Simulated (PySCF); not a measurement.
# C5H10B2F2Si (SMILES FB(F)BC[SiH]1CC=CC1): what the fields show

```xyz
20

F     2.6270    1.7139    1.0415
B     3.0861    0.9446    0.0547
F     4.0671    1.5583   -0.5992
B     2.4918   -0.5736   -0.2924
C     1.1851   -0.7820   -1.0838
Si   -0.1928   -0.8093    0.2654
C    -1.9139   -1.0168   -0.5442
C    -2.6731    0.1940   -0.0890
C    -2.0614    1.0950    0.6590
C    -0.6238    0.8809    1.0334
H     3.0211   -1.5394    0.1162
H     0.9206    0.0113   -1.7802
H     1.1156   -1.7343   -1.6040
H     0.0664   -1.8494    1.2754
H    -1.8994   -1.0531   -1.6348
H    -2.4301   -1.9186   -0.2150
H    -3.7051    0.2952   -0.3935
H    -2.5564    1.9881    1.0124
H    -0.5159    0.9027    2.1183
H    -0.0139    1.7033    0.6566
```

Geometry: GFN2-xTB.

These are results of PBE0/pcSseg-1, SCF density, gas phase, non-relativistic in PySCF, not measurements.

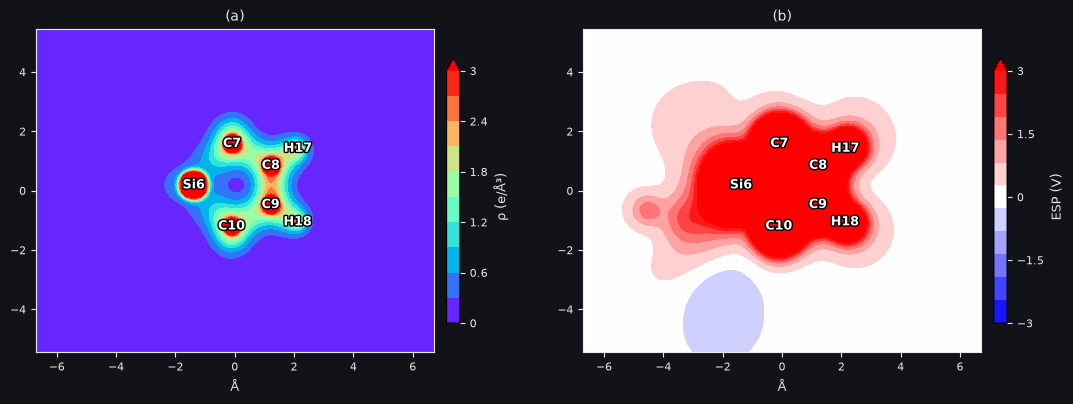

Figure 1. (a) electron density; (b) electrostatic potential on the plane of atoms Si6, C7 and C8.

### What does the map show?

- Atoms in the plane: Si, C and H.
- C–C (1.32 Å): ρ is about 2.4 e/Å³ halfway.
- C–Si (1.91 Å): ρ is about 0.92 e/Å³ halfway.
- C–H (1.08 Å): ρ is about 2 e/Å³ halfway.
- C–C (1.50 Å): the density is about 1.7 e/Å³ at the midpoint.
- In this plane, outside the dense part of the molecule, the potential is most negative (−0.6 V) near F1, which lies off the plane.

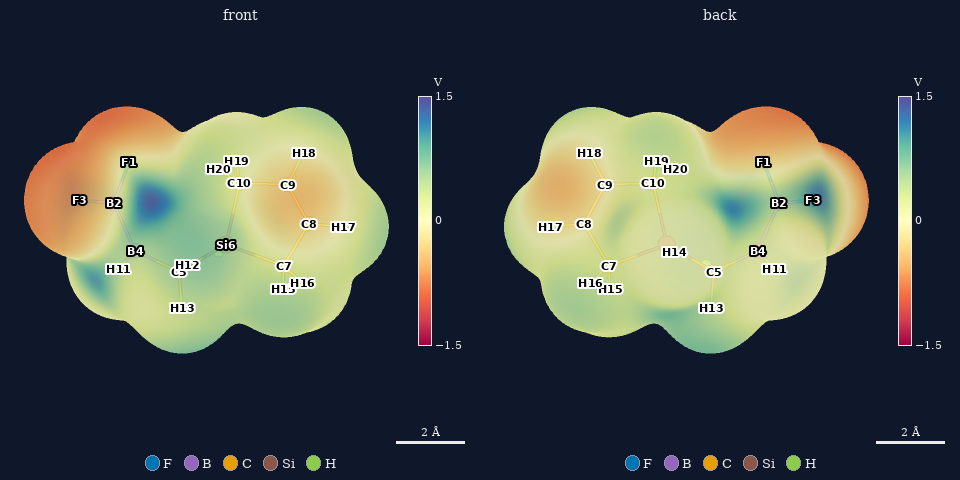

Figure 2. The electrostatic potential painted on the density surface at 0.001 e/bohr³, seen from the front and from behind; the colour scale runs from red (negative) to blue (positive).

### Describe the electrostatic potential map.

The most negative region (about −0.9 V, or −21 kcal/mol for a unit charge) lies over F1 and F3, the most positive (about +1.2 V, or +28 kcal/mol for a unit charge) over B2.

The PBE0/pcSseg-1 NMR shielding run behind this (20 atoms in its input) needed 66 s of wall time on one thread of Arm Neoverse V1, with a peak memory of 1.1 GiB. The host was shared, so the time is rough.
